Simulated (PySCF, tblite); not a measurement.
# C₃H₉N: metal-cation adducts, NMR shifts, part 3 of 3

tblite 0.8.0 and PySCF 2.14.0. Atoms count from 0. The steps go on from the part before.

## 17. NMR shifts: GIAO PBE0/pcSseg-1

The job: settings as JSON, then the geometry in Å.

```
{"job": {"kind": "nmr", "xc": "PBE0", "basis": "pcSseg-1", "pop": false}, "charge": 0, "multiplicity": 1}
C      1.704286     0.172378     0.499072
C      0.461145     0.207127    -0.373780
C     -0.784101    -0.309349     0.329061
N     -1.926973    -0.301208    -0.562550
H      2.584640     0.559533    -0.035369
H      1.575586     0.780569     1.409187
H      1.938238    -0.855197     0.821384
H      0.609881    -0.388426    -1.289630
H      0.275053     1.242429    -0.713850
H     -0.927952     0.273215     1.267046
H     -0.603811    -1.350905     0.649153
H     -2.166217     0.656531    -0.815020
H     -2.747460    -0.684061    -0.098480
```

With the program's defaults for keys left out, this is: GIAO PBE0/pcSseg-1 NMR shielding, non-relativistic, gas phase.

Log:

```text
coarse grid: 9904 points
cycle   1  E = -174.1854853580  dE =  1.589e-01  |g| = 4.065e-01  |ddm| = 2.885e+00
cycle   2  E = -174.1737300584  dE =  1.176e-02  |g| = 4.774e-01  |ddm| = 7.533e-01
cycle   3  E = -174.2273488153  dE = -5.362e-02  |g| = 2.918e-02  |ddm| = 4.001e-01
cycle   4  E = -174.2274690685  dE = -1.203e-04  |g| = 1.483e-02  |ddm| = 2.819e-02
cycle   5  E = -174.2275148141  dE = -4.575e-05  |g| = 3.831e-03  |ddm| = 1.376e-02
cycle   6  E = -174.2275180966  dE = -3.282e-06  |g| = 5.342e-04  |ddm| = 3.194e-03
final grid: 92968 points
cycle   7  E = -174.2486738916  dE = -2.198e-05  |g| = 7.802e-03  |ddm| = 1.853e-02
cycle   8  E = -174.2486678976  dE =  5.994e-06  |g| = 9.322e-03  |ddm| = 1.353e-02
cycle   9  E = -174.2486891557  dE = -2.126e-05  |g| = 2.934e-04  |ddm| = 7.373e-03
cycle  10  E = -174.2486891695  dE = -1.379e-08  |g| = 1.559e-04  |ddm| = 3.277e-04
cycle  11  E = -174.2486891747  dE = -5.169e-09  |g| = 2.644e-05  |ddm| = 1.288e-04
cycle  12  E = -174.2486891748  dE = -1.429e-10  |g| = 8.691e-06  |ddm| = 3.078e-05
converged SCF energy = -174.2486891748

GIAO shielding tensors (ppm)
atom      isotropic    diamagn.    paramagn.     s11        s22        s33       span
  0 C      170.879     246.217     -75.338    161.351    165.078    186.208     24.857
  1 C      155.161     246.698     -91.537    140.288    154.997    170.199     29.911
  2 C      135.519     245.496    -109.977    115.045    130.631    160.880     45.835
  3 N      227.708     312.116     -84.407    188.642    239.677    254.807     66.166
  4 H       30.111      28.267       1.844     25.777     27.478     37.077     11.300
  5 H       30.451      29.421       1.030     26.433     28.545     36.375      9.941
  6 H       30.469      29.266       1.203     26.377     28.456     36.574     10.197
  7 H       29.711      30.586      -0.874     25.649     28.976     34.509      8.860
  8 H       30.158      31.329      -1.171     25.814     29.970     34.690      8.876
  9 H       28.533      31.144      -2.611     23.237     29.191     33.173      9.936
 10 H       28.881      30.640      -1.759     24.641     29.271     32.732      8.091
 11 H       31.400      30.953       0.447     24.605     29.876     39.719     15.114
 12 H       30.751      29.525       1.227     23.393     27.762     41.099     17.706
```

Run time: 21 s. Hardware: 1 thread of Intel Xeon at 2.50GHz, shared host; peak memory 0.54 GiB.

The references, computed at this level on geometries of the same kind, shield at (ppm): $^{1}$H TMS 31.27, $^{13}$C TMS 184.4, $^{15}$N NH3 265.7. Their shielding less the atom's gives the shift. The references are single molecules in the gas phase, so shifts against H2O, NH3, PH3, H3PO4 or CFCl3 are not on the usual liquid scales and can be off by tens of ppm. Atoms listed in one row are averaged.

| atoms | environment | σ (ppm) | δ (ppm) | δ scaled to CDCl3 |
| --- | --- | --- | --- | --- |
| C2 | sp3 CH2 bonded to N | 135.5 | 48.9 | 47.0 |
| C1 | sp3 CH2 | 155.2 | 29.2 | 27.9 |
| C0 | methyl carbon | 170.9 | 13.5 | 12.6 |
| H9, H10 | hydrogen on an sp3 CH2 bonded to N | 28.71 | 2.56 | 2.64 |
| H7, H8 | hydrogen on an sp3 CH2 | 29.93 | 1.33 | 1.48 |
| H4, H5, H6 | hydrogen on a methyl carbon | 30.34 | 0.92 | 1.09 |
| H11, H12 | hydrogen on an amine nitrogen | 31.08 | 0.19 | – |
| N3 | amine nitrogen | 227.7 | 38.0 | – |

The scaled column applies a straight-line fit of computed shieldings to shifts measured in CDCl3 (root-mean-square error 0.21 ppm for H, 2.0 ppm for C).

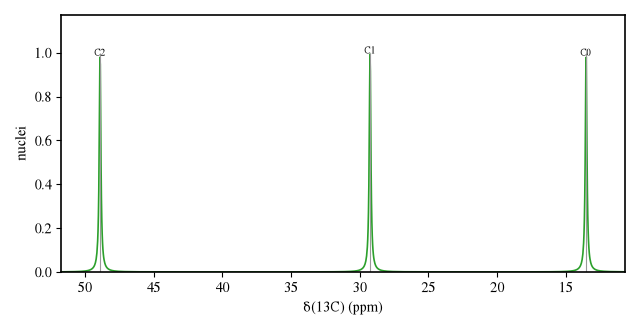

$^{13}$C lines at the computed shifts, without couplings. Lines are broadened to a width of 0.14 ppm (Lorentzian).

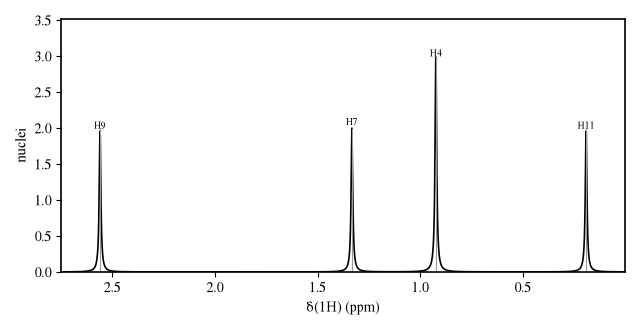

$^{1}$H lines at the computed shifts, without couplings. Lines are broadened to a width of 0.01 ppm (Lorentzian).

## 18. NMR shifts (C₃H₉GaN+): GIAO PBE0/pcSseg-1

The job: settings as JSON, then the geometry in Å.

```
{"job": {"kind": "nmr", "xc": "PBE0", "basis": "pcSseg-1", "pop": false}, "charge": 1, "multiplicity": 1}
C      1.688947     0.057595     0.385909
C      0.388614     0.227609    -0.380173
C     -0.813860    -0.318596     0.369738
N     -2.050432    -0.157696    -0.431846
H      2.535982     0.464949    -0.182462
H      1.649716     0.589017     1.348932
H      1.901432    -1.002118     0.593325
H      0.475606    -0.282796    -1.364494
H      0.222354     1.295085    -0.610064
H     -0.922166     0.182272     1.345455
H     -0.683679    -1.393193     0.580398
H     -2.238393     0.840004    -0.577332
H     -2.862673    -0.510481     0.084207
Ga    -1.812256    -1.216501    -2.393655
```

With the program's defaults for keys left out, this is: GIAO PBE0/pcSseg-1 NMR shielding, non-relativistic, gas phase.

Log:

```text
coarse grid: 50328 points
cycle   1  E = -2098.3646644464  dE = -1.718e-01  |g| = 9.102e-01  |ddm| = 3.065e+00
cycle   2  E = -2098.3445128596  dE =  2.015e-02  |g| = 9.922e-01  |ddm| = 1.362e+00
cycle   3  E = -2098.4433876014  dE = -9.887e-02  |g| = 6.116e-02  |ddm| = 6.151e-01
cycle   4  E = -2098.4437162250  dE = -3.286e-04  |g| = 3.452e-02  |ddm| = 6.734e-02
cycle   5  E = -2098.4439648575  dE = -2.486e-04  |g| = 4.328e-03  |ddm| = 2.629e-02
cycle   6  E = -2098.4439677930  dE = -2.936e-06  |g| = 1.454e-03  |ddm| = 4.201e-03
final grid: 106256 points
cycle   7  E = -2098.4439282770  dE =  2.219e-07  |g| = 1.784e-03  |ddm| = 2.967e-03
cycle   8  E = -2098.4439278145  dE =  4.625e-07  |g| = 2.269e-03  |ddm| = 2.931e-03
cycle   9  E = -2098.4439290454  dE = -1.231e-06  |g| = 1.347e-04  |ddm| = 1.639e-03
cycle  10  E = -2098.4439290494  dE = -3.981e-09  |g| = 9.103e-06  |ddm| = 1.026e-04
cycle  11  E = -2098.4439290494  dE = -2.410e-11  |g| = 2.620e-06  |ddm| = 1.134e-05
converged SCF energy = -2098.4439290494

GIAO shielding tensors (ppm)
atom      isotropic    diamagn.    paramagn.     s11        s22        s33       span
  0 C      171.118     244.756     -73.638    161.786    164.803    186.766     24.980
  1 C      151.789     250.434     -98.644    135.891    153.127    166.350     30.460
  2 C      139.402     249.645    -110.244    112.115    136.752    169.338     57.223
  3 N      180.046     319.225    -139.179    152.750    183.851    203.537     50.786
  4 H       29.430      27.115       2.315     24.771     26.603     36.915     12.143
  5 H       29.947      28.443       1.504     25.547     27.590     36.702     11.155
  6 H       29.976      28.385       1.591     25.391     28.265     36.273     10.882
  7 H       29.691      30.755      -1.064     24.120     30.387     34.567     10.447
  8 H       29.319      31.349      -2.030     24.961     29.240     33.756      8.795
  9 H       28.140      31.001      -2.860     22.733     27.991     33.697     10.964
 10 H       28.217      31.186      -2.970     24.519     28.614     31.517      6.999
 11 H       29.322      30.519      -1.197     24.209     27.536     36.220     12.011
 12 H       29.225      28.768       0.456     23.372     26.408     37.895     14.522
 13 Ga    2101.932    2634.303    -532.372   1810.663   1883.162   2611.970    801.308
```

It took 44 s on 1 thread of Intel Xeon at 2.50GHz, shared host; peak memory 0.77 GiB.

Shifts follow as δ = σ(reference) − σ, with reference shieldings (ppm) from runs at the same level and on the same kind of geometry: $^{1}$H TMS 31.27, $^{13}$C TMS 184.4, $^{15}$N NH3 265.7, $^{71}$Ga GaH4- 1710. The references are single molecules in the gas phase, so shifts against H2O, NH3, PH3, H3PO4 or CFCl3 are not on the usual liquid scales and can be off by tens of ppm. Shifts against hydride references such as AlH4− lie on their own scale. Atoms listed in one row are averaged.

| atoms | environment | σ (ppm) | δ (ppm) |
| --- | --- | --- | --- |
| C2 | carbon bonded to C, N, 2 H | 139.4 | 45.0 |
| C1 | carbon bonded to 2 C, 2 H | 151.8 | 32.6 |
| C0 | carbon bonded to C, 3 H | 171.1 | 13.3 |
| H9, H10 | hydrogen on a carbon bonded to C, N | 28.18 | 3.09 |
| H11, H12 |  | 29.27 | 1.99 |
| H7, H8 | hydrogen on a carbon bonded to 2 C | 29.51 | 1.76 |
| H4, H5, H6 | hydrogen on a carbon bonded to C | 29.78 | 1.48 |
| N3 |  | 180.0 | 85.6 |
| Ga13 |  | 2102 | -392 |

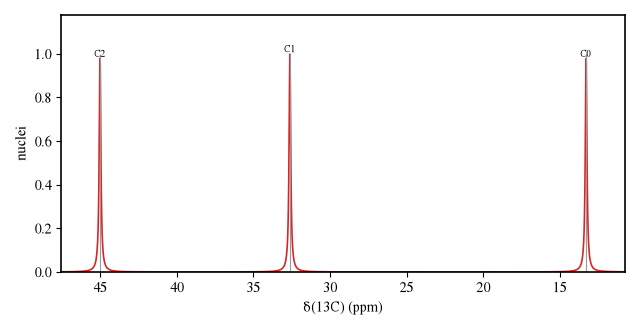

$^{13}$C lines at the computed shifts, without couplings. Lines are broadened to a width of 0.13 ppm (Lorentzian).

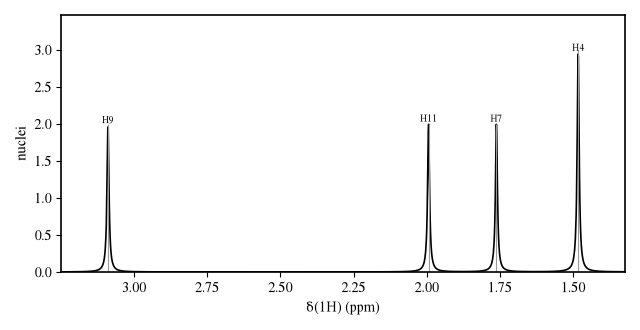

$^{1}$H lines at the computed shifts, without couplings. Lines are broadened to a width of 0.01 ppm (Lorentzian).

## 19. NMR shifts (C3H9LiN+): GIAO PBE0/pcSseg-1

The job: settings as JSON, then the geometry in Å.

```
{"job": {"kind": "nmr", "xc": "PBE0", "basis": "pcSseg-1", "pop": false}, "charge": 1, "multiplicity": 1}
C      1.665651     0.111492     0.353582
C      0.369425     0.111532    -0.440868
C     -0.842880    -0.307461     0.377985
N     -2.076547    -0.236090    -0.440475
H      2.518303     0.400827    -0.275484
H      1.608333     0.826793     1.187479
H      1.877172    -0.882736     0.774764
H      0.502331    -0.585588    -1.302445
H      0.196560     1.118194    -0.866060
H     -0.921757     0.318710     1.281644
H     -0.719015    -1.345376     0.724902
H     -2.434707     0.722910    -0.420480
H     -2.818550    -0.785480    -0.001442
Li    -1.458230    -0.715862    -2.233020
```

Level: GIAO PBE0/pcSseg-1 NMR shielding, non-relativistic, gas phase.

Log:

```text
coarse grid: 10976 points
cycle   1  E = -181.5354950210  dE =  3.958e-01  |g| = 3.459e-01  |ddm| = 2.945e+00
cycle   2  E = -181.5335587192  dE =  1.936e-03  |g| = 3.699e-01  |ddm| = 5.611e-01
cycle   3  E = -181.5653424545  dE = -3.178e-02  |g| = 3.515e-02  |ddm| = 2.732e-01
cycle   4  E = -181.5655695736  dE = -2.271e-04  |g| = 1.411e-02  |ddm| = 3.524e-02
cycle   5  E = -181.5656098349  dE = -4.026e-05  |g| = 4.367e-03  |ddm| = 1.250e-02
cycle   6  E = -181.5656139839  dE = -4.149e-06  |g| = 5.927e-04  |ddm| = 3.233e-03
final grid: 103816 points
cycle   7  E = -181.5819702188  dE = -6.875e-05  |g| = 1.066e-02  |ddm| = 2.904e-02
cycle   8  E = -181.5819587637  dE =  1.146e-05  |g| = 1.301e-02  |ddm| = 1.623e-02
cycle   9  E = -181.5819964140  dE = -3.765e-05  |g| = 7.158e-04  |ddm| = 8.716e-03
cycle  10  E = -181.5819965022  dE = -8.816e-08  |g| = 3.246e-04  |ddm| = 6.992e-04
cycle  11  E = -181.5819965258  dE = -2.365e-08  |g| = 4.090e-05  |ddm| = 2.467e-04
cycle  12  E = -181.5819965262  dE = -3.415e-10  |g| = 1.718e-05  |ddm| = 4.475e-05
converged SCF energy = -181.5819965262

GIAO shielding tensors (ppm)
atom      isotropic    diamagn.    paramagn.     s11        s22        s33       span
  0 C      171.801     244.054     -72.253    162.354    166.572    186.477     24.123
  1 C      151.790     251.932    -100.142    133.345    152.548    169.476     36.131
  2 C      139.471     248.048    -108.577    115.766    136.390    166.256     50.490
  3 N      228.360     315.379     -87.020    199.167    235.435    250.477     51.309
  4 H       29.512      27.080       2.431     24.886     26.686     36.964     12.078
  5 H       29.770      28.264       1.506     25.274     27.652     36.384     11.110
  6 H       29.915      28.243       1.672     25.483     27.894     36.367     10.884
  7 H       30.669      31.778      -1.108     26.720     30.464     34.824      8.104
  8 H       29.504      31.454      -1.950     25.395     29.347     33.770      8.375
  9 H       28.142      30.780      -2.638     22.831     28.516     33.079     10.248
 10 H       28.488      30.787      -2.299     23.867     28.830     32.767      8.900
 11 H       29.656      29.504       0.152     23.174     26.609     39.186     16.012
 12 H       29.249      28.112       1.137     21.954     25.462     40.330     18.376
 13 Li      91.288      97.554      -6.266     84.770     88.465    100.628     15.859
```

Run time: 29 s. Hardware: 1 thread of Intel Xeon at 2.50GHz, shared host; peak memory 0.55 GiB.

Shifts follow as δ = σ(reference) − σ, with reference shieldings (ppm) from runs at the same level and on the same kind of geometry: $^{1}$H TMS 31.27, $^{13}$C TMS 184.4, $^{15}$N NH3 265.7. The references are single molecules in the gas phase, so shifts against H2O, NH3, PH3, H3PO4 or CFCl3 are not on the usual liquid scales and can be off by tens of ppm. Atoms listed in one row are averaged.

| atoms | environment | σ (ppm) | δ (ppm) |
| --- | --- | --- | --- |
| C2 | carbon bonded to C, N, 2 H | 139.5 | 44.9 |
| C1 | carbon bonded to 2 C, 2 H | 151.8 | 32.6 |
| C0 | carbon bonded to C, 3 H | 171.8 | 12.6 |
| H9, H10 | hydrogen on a carbon bonded to C, N | 28.31 | 2.95 |
| H11, H12 | hydrogen on a nitrogen bonded to C, Li | 29.45 | 1.81 |
| H4, H5, H6 | hydrogen on a carbon bonded to C | 29.73 | 1.53 |
| H7, H8 | hydrogen on a carbon bonded to 2 C | 30.09 | 1.18 |
| N3 | nitrogen bonded to C, Li, 2 H | 228.4 | 37.3 |
| Li13 | lithium bonded to N | 91.3 | – |

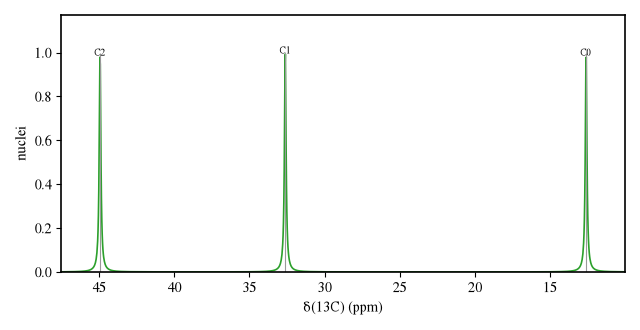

$^{13}$C lines at the computed shifts, without couplings. Lines are broadened to a width of 0.13 ppm (Lorentzian).

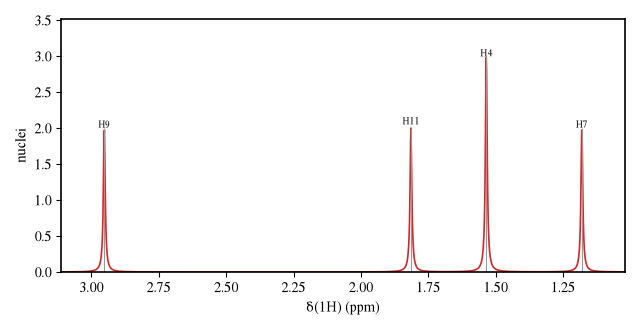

$^{1}$H lines at the computed shifts, without couplings. Lines are broadened to a width of 0.01 ppm (Lorentzian).

## 20. Spectra of the species

The job: settings as JSON, then the geometry in Å.

```
{"job": {"kind": "mc", "partners": ["Be2+", "Ga+", "Li+"], "geom": {"xc": "PBE0", "basis": "def2-SVP", "d3": "d3bj", "grid": 1}, "level": {"xc": "wB97X", "basis": "def2-TZVP", "d3": "d3bj"}, "spectra": true}, "charge": 0, "multiplicity": 1}
C      1.704286     0.172378     0.499072
C      0.461145     0.207127    -0.373780
C     -0.784101    -0.309349     0.329061
N     -1.926973    -0.301208    -0.562550
H      2.584640     0.559533    -0.035369
H      1.575586     0.780569     1.409187
H      1.938238    -0.855197     0.821384
H      0.609881    -0.388426    -1.289630
H      0.275053     1.242429    -0.713850
H     -0.927952     0.273215     1.267046
H     -0.603811    -1.350905     0.649153
H     -2.166217     0.656531    -0.815020
H     -2.747460    -0.684061    -0.098480
```

Log:

```text
nmr CCCN +0: GIAO PBE0/pcSseg-1 NMR shielding, non-relativistic, gas phase
nmr CCCN.[Ga+] +1: GIAO PBE0/pcSseg-1 NMR shielding, non-relativistic, gas phase
nmr CCCN.[Li+] +1: GIAO PBE0/pcSseg-1 NMR shielding, non-relativistic, gas phase
```

It took 94 s on 1 thread of Intel Xeon at 2.50GHz, shared host; peak memory 0.55 GiB.

This step only lists the spectra that were run on the species above.

## 21. What came out

This closing draws on all 3 parts.

| quantity | value |
| --- | --- |
| strongest single infrared mode (GFN2-xTB) | 2805 cm⁻¹, 118 km/mol |
| zero-point energy (GFN2-xTB) | 74.8 kcal/mol |
| point group | C1 |
| rotational constants (main isotopes) | 25.36, 3.75, 3.51 GHz |
| surface potential, least and greatest | -1.78 V and 1.34 V |
| binding enthalpy (−ΔH), Ga+ (wB97X-D3(BJ)/def2-TZVP) | 186.6 kJ/mol |
| binding enthalpy (−ΔH), Li+ (wB97X-D3(BJ)/def2-TZVP) | 202.5 kJ/mol |
| $^{13}$C shifts against TMS (PBE0/pcSseg-1) | 48.9, 29.2, 13.5 ppm |
| $^{1}$H shifts against TMS (PBE0/pcSseg-1, means over atoms taken as alike) | 2.56, 1.33, 0.92, 0.19 ppm |
| $^{15}$N shifts against NH3 (PBE0/pcSseg-1) | 38.0 ppm |

In words: No mode is imaginary among the 33: a minimum at this level. The strongest single mode, at 2805 cm⁻¹, moves mainly H9. Unscaled tight-binding wavenumbers are off by several per cent, some by more. Its intensities can rank the bands wrongly. Over 3 steps the energy fell by 0.031 eV; of the close pairs, C0–H6 changed most, 1.088 to 1.102 Å (PBE0/def2-SVP). Steps that list no spin-orbit terms leave them out, which matters at and beside the heavy atoms. At wB97X-D3(BJ)/def2-TZVP the binding enthalpy (−ΔH) runs from 186.6 kJ/mol (Ga+) to 202.5 kJ/mol (Li+). The most deshielded hydrogen is H9, H10 (mean) (hydrogen on an sp3 CH2 bonded to N), at 2.56 ppm: its carbon carries N, which withdraws density. At PBE0/pcSseg-1: Shielding is most anisotropic at N3 (span 66 ppm, paramagnetic term -84 ppm).
